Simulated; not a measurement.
# Is the response still linear at 0.25 V/Å? 2H-MoS2 bilayer, 2H (AA')

The dipole of a slab grows in proportion to a weak field along its normal. Does the weak-field slope carry to a strong field?

How it was computed: unnamed code, plane waves with PAW datasets (the program's set soft_2), PBE-D3(BJ); atoms held at their relaxed places, 18 Å of vacuum, dipole correction, cell area 8.60 Å², 18×18 k-points, smearing 0.02585 eV. Without field the slab has a gap of 1.21 eV.

```
  run  field (V/Å)  dipole (e·Å)
run 1        −0.03      −0.01471
run 2         0.00       0.00000
run 3         0.03       0.01471
run 4         0.25             ?
```

**Question.** What value belongs in the row marked “?”, and how far can the other rows tell?

A least-squares line through the 3 rows shown has slope 0.490333 and intercept 0.000000; no row lies more than 0.00001 e·Å off it. A perfect conductor with that slope would be 180.95 × 0.49033 / 8.60 = 10.32 Å thick. At 0.25 it gives 0.490333 × 0.25 + 0.000000 = 0.12258 e·Å, beyond the rows fitted. Rounding and scatter of the rows alone allow about ±0.00004 e·Å there.

The run itself gives 0.12265 e·Å: a miss of +0.00007 e·Å. That is under 1 % of the induced dipole, so the response is still linear.

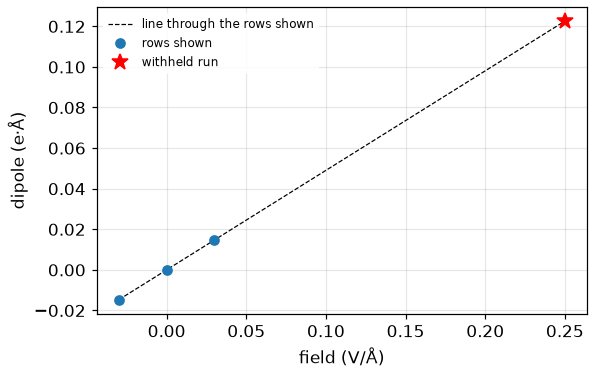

The fit and the withheld run.

Caveats: Ions are held, so this is the electronic response. Of the series that stay linear within 1 %, this collection keeps about one in seven, and it keeps all that bend.

Wall times in the study that this comes from, which may hold more runs than are used here (MoS2, 6 atoms, cutoff 420 eV), all on 4 threads of Arm Neoverse V2, shared host:

| run | level | k-mesh | runs | wall time |
| --- | --- | --- | --- | --- |
| cell relaxation | PBE-D3(BJ) | 12×12×1 | 1 | 35 s |
| SCF, bands and DOS | PBE-D3(BJ) | 18×18×1 | 2 | 21 to 23 s each |
| SCF and bands | PBE-D3(BJ) | 18×18×1 | 4 | 14 to 15 s each |
| relaxation of atoms | PBE-D3(BJ) | 12×12×1 | 2 | 12 s each |
| SCF and bands | PBE, spin-orbit | 12×12×1 | 2 | 56 to 60 s each |

[Logs are printed without paths, hosts, clocks, repeated set-up lines and the standing remarks that a program may print on its own settings, such as how far it seeks lower states.]
